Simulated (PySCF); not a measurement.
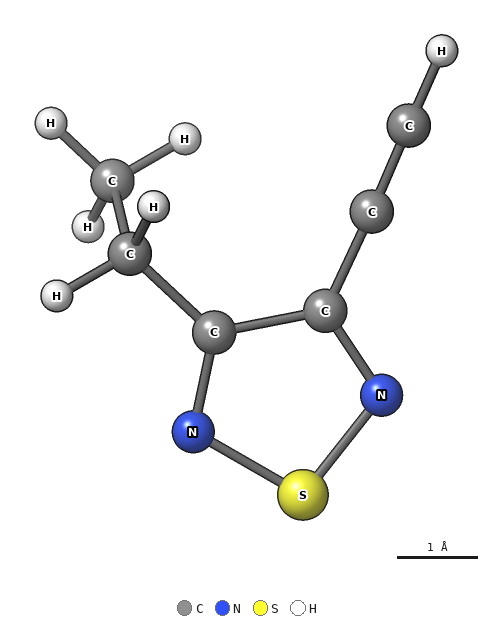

Fig. 1: The input geometry (ball-and-stick view, seen at a tilt). Bond lengths as drawn: C–C 1.20 to 1.53 Å, C–H 1.05 to 1.09 Å, C–N 1.31 to 1.32 Å and N–S 1.62 to 1.63 Å.

NMR shielding calculation, with input and output: C₆H₆N₂S

System: C₆H₆N₂S.
Method: GIAO HF/def2-SVP NMR shielding, non-relativistic, gas phase (PySCF 2.14.0).

Some settings of this run were made unusual or wrong on purpose. The geometry comes from this level: GFN2-xTB.

## Input
```
{"job": {"kind": "nmr", "xc": "HF", "basis": "def2-SVP", "pop": true, "scf": {"level_shift": 0.9, "max_cycle": 98}}, "charge": 0, "multiplicity": 1}
C      2.054471    -1.593024     1.158411
C      1.665384    -0.509614     0.815664
C      1.174373     0.739931     0.397398
N      1.714467     1.880622     0.785640
S      0.901211     3.108625     0.117444
N     -0.177716     2.202265    -0.698002
C      0.058445     0.931640    -0.478423
C     -0.782542    -0.149271    -1.060389
C     -1.706679    -0.741182     0.005754
H      2.402398    -2.534496     1.463358
H     -1.373934     0.267319    -1.876455
H     -0.130431    -0.933477    -1.453116
H     -2.367845     0.027030     0.400103
H     -2.312892    -1.533787    -0.424940
H     -1.123125    -1.154592     0.825640
```

The first line tells a small driver script what to run in PySCF; the rest is the geometry in Å.

Command:
```bash
OMP_NUM_THREADS=1 python <driver script> task.json out
```

## What the program printed
```
final grid: 133216 points
cycle   1  E = -736.2880703553  dE =  2.833e+00  |g| = 1.047e+00  |ddm| = 4.393e+00
cycle   2  E = -736.5768932305  dE = -2.888e-01  |g| = 3.666e-01  |ddm| = 1.048e+00
cycle   3  E = -736.6216278803  dE = -4.473e-02  |g| = 1.945e-01  |ddm| = 5.392e-01
cycle   4  E = -736.6374901925  dE = -1.586e-02  |g| = 1.002e-01  |ddm| = 3.880e-01
cycle   5  E = -736.6425536317  dE = -5.063e-03  |g| = 5.506e-02  |ddm| = 2.403e-01
cycle   6  E = -736.6443821137  dE = -1.828e-03  |g| = 3.235e-02  |ddm| = 1.551e-01
cycle   7  E = -736.6450873365  dE = -7.052e-04  |g| = 2.018e-02  |ddm| = 9.259e-02
cycle   8  E = -736.6453831804  dE = -2.958e-04  |g| = 1.356e-02  |ddm| = 5.550e-02
cycle   9  E = -736.6455164798  dE = -1.333e-04  |g| = 9.449e-03  |ddm| = 3.213e-02
cycle  10  E = -736.6455812944  dE = -6.481e-05  |g| = 6.954e-03  |ddm| = 1.960e-02
cycle  11  E = -736.6456157234  dE = -3.443e-05  |g| = 5.092e-03  |ddm| = 1.240e-02
cycle  12  E = -736.6456335063  dE = -1.778e-05  |g| = 3.767e-03  |ddm| = 8.150e-03
cycle  13  E = -736.6456429695  dE = -9.463e-06  |g| = 2.749e-03  |ddm| = 5.902e-03
cycle  14  E = -736.6456476228  dE = -4.653e-06  |g| = 2.005e-03  |ddm| = 4.150e-03
cycle  15  E = -736.6456498854  dE = -2.263e-06  |g| = 1.431e-03  |ddm| = 2.829e-03
cycle  16  E = -736.6456509704  dE = -1.085e-06  |g| = 1.005e-03  |ddm| = 1.925e-03
cycle  17  E = -736.6456514729  dE = -5.025e-07  |g| = 7.146e-04  |ddm| = 1.251e-03
cycle  18  E = -736.6456517189  dE = -2.460e-07  |g| = 4.915e-04  |ddm| = 8.493e-04
cycle  19  E = -736.6456518349  dE = -1.160e-07  |g| = 3.416e-04  |ddm| = 5.498e-04
cycle  20  E = -736.6456518917  dE = -5.686e-08  |g| = 2.316e-04  |ddm| = 3.756e-04
cycle  21  E = -736.6456519191  dE = -2.739e-08  |g| = 1.546e-04  |ddm| = 2.574e-04
cycle  22  E = -736.6456519314  dE = -1.230e-08  |g| = 1.027e-04  |ddm| = 1.719e-04
cycle  23  E = -736.6456519372  dE = -5.772e-09  |g| = 6.796e-05  |ddm| = 1.188e-04
cycle  24  E = -736.6456519398  dE = -2.602e-09  |g| = 4.542e-05  |ddm| = 8.060e-05
cycle  25  E = -736.6456519410  dE = -1.204e-09  |g| = 3.062e-05  |ddm| = 5.613e-05
cycle  26  E = -736.6456519415  dE = -5.418e-10  |g| = 2.098e-05  |ddm| = 3.885e-05
level shift removed, Fock matrix diagonalised once more
converged SCF energy = -736.6456519415

GIAO shielding tensors (ppm)
atom      isotropic    diamagn.    paramagn.     s11        s22        s33       span
  0 C      112.815     266.815    -154.000     54.931     70.394    213.120    158.189
  1 C      133.056     253.038    -119.982     39.687     44.279    315.201    275.514
  2 C       54.664     258.993    -204.329    -38.707     61.221    141.478    180.185
  3 N     -168.644     319.439    -488.082   -506.344   -237.148    237.561    743.905
  4 S      132.554    1055.714    -923.160    -73.200    228.284    242.579    315.778
  5 N     -124.636     324.874    -449.511   -410.407   -187.490    223.987    634.393
  6 C       30.391     258.247    -227.856    -48.665      0.532    139.305    187.969
  7 C      178.367     239.917     -61.550    167.239    176.710    191.151     23.912
  8 C      186.812     242.151     -55.340    178.453    182.685    199.297     20.845
  9 H       29.049      33.899      -4.850     24.332     25.565     37.251     12.919
 10 H       29.153      29.423      -0.270     23.821     28.065     35.574     11.752
 11 H       29.332      30.833      -1.501     25.545     28.189     34.263      8.719
 12 H       31.248      30.148       1.101     26.530     29.811     37.404     10.874
 13 H       31.026      29.389       1.637     26.811     27.317     38.950     12.139
 14 H       30.613      31.507      -0.894     24.568     31.109     36.161     11.593
```

## What the run reported

| quantity | value |
| --- | --- |
| outcome | converged |
| total energy | −736.645652 hartree |
| HOMO | −9.46 eV |
| LUMO | 1.86 eV |
| dipole moment | 2.32 D |
| isotropic shielding, C | 30.4 to 186.8 ppm |
| isotropic shielding, N | −168.6 to −124.6 ppm |
| isotropic shielding, S | 132.6 ppm |
| isotropic shielding, H | 29.0 to 31.2 ppm |
| hardware | 1 CPU thread, shared host |
| wall time | 17 s |
| peak memory | 0.71 GiB |

## Diagnosis

Some settings of this run were drawn to be unusual or wrong. It converged; results that depend on the unusual settings are not reference values.

Hardware used: one thread of Arm Neoverse V2. The machine was shared with other jobs.
